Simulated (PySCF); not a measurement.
## Electronic structure of AtSe (doublet) in real space

```tsv
atom	x (Å)	y (Å)	z (Å)
At	0.0000	0.0000	-0.7013
Se	0.0000	0.0000	1.8427
```

Core potentials replace the inner electrons of At.

These are results of PySCF 2.14.0, PBE0/def2-TZVPP, non-relativistic Hamiltonian with scalar-relativistic core potentials where named, at a bond length of 2.544 Å, not measurements.

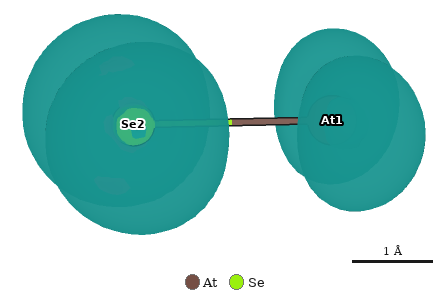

Figure 1. Isosurfaces of the spin density (α minus β) at +0.015 (teal) and −0.015 e/Å³ (pink), seen from one side.

Where is the unpaired spin?

The unpaired spin (1 electron) lies mostly on Se2 (about 0.8) and At1 (about 0.2), in electrons by Hirshfeld's partition.

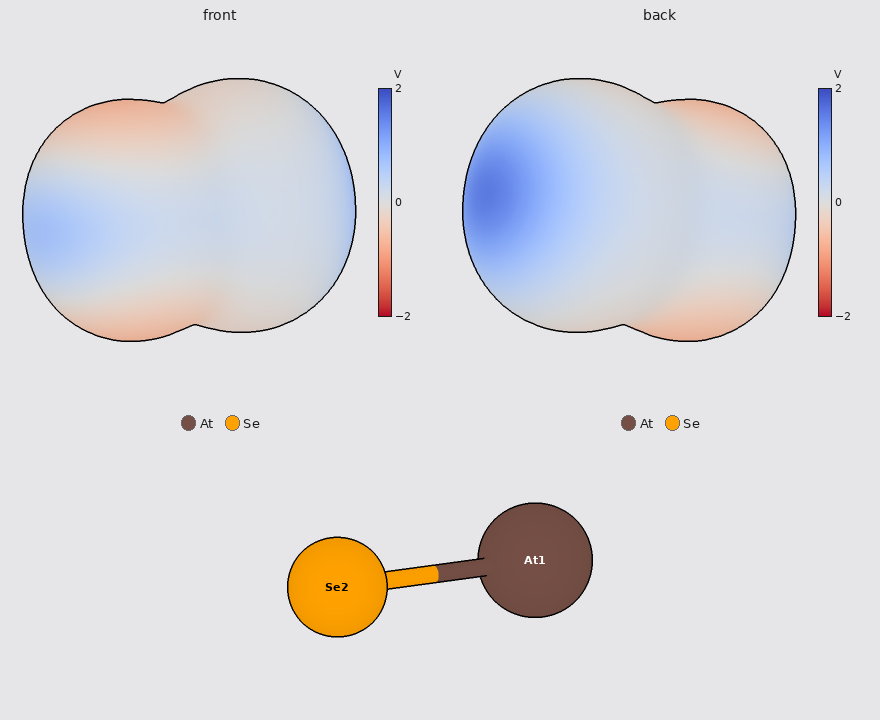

Figure 2. The electrostatic potential painted on the density surface at 0.001 e/bohr³, seen from the front and from behind; red is negative and blue positive. The bare structure is drawn below in the same view.

Where is the surface potential most negative and most positive?

The most negative region (about −0.7 V) lies over Se2, the most positive (about +1.5 V) over At1.

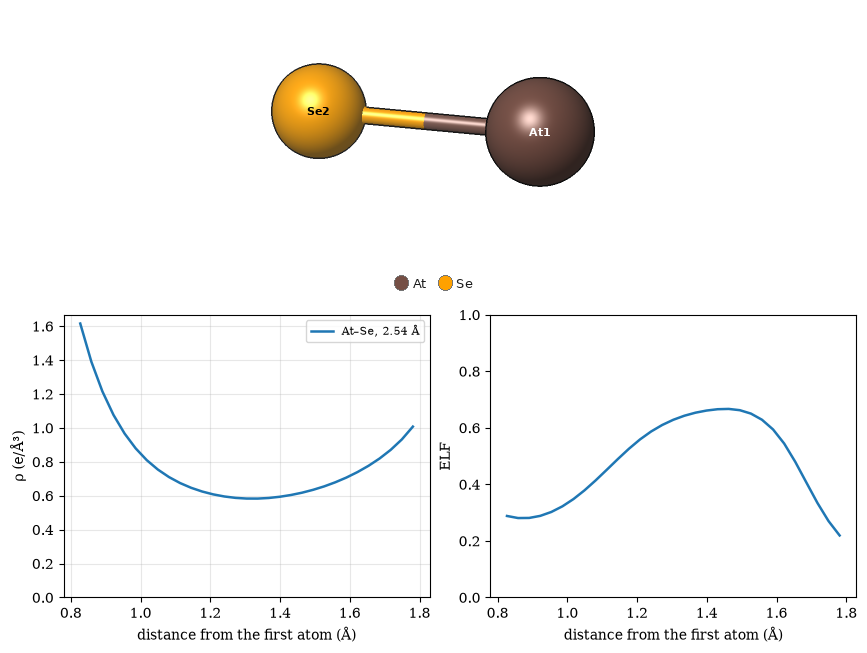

Figure 3. Electron density and ELF along straight lines between neighbouring atoms. The curves leave out the atomic cores. The structure is drawn too.

What can be read from the curves?

At–Se (2.54 Å): ρ is about 0.59 e/Å³ halfway; the ELF peaks at about 0.65 between the atoms.
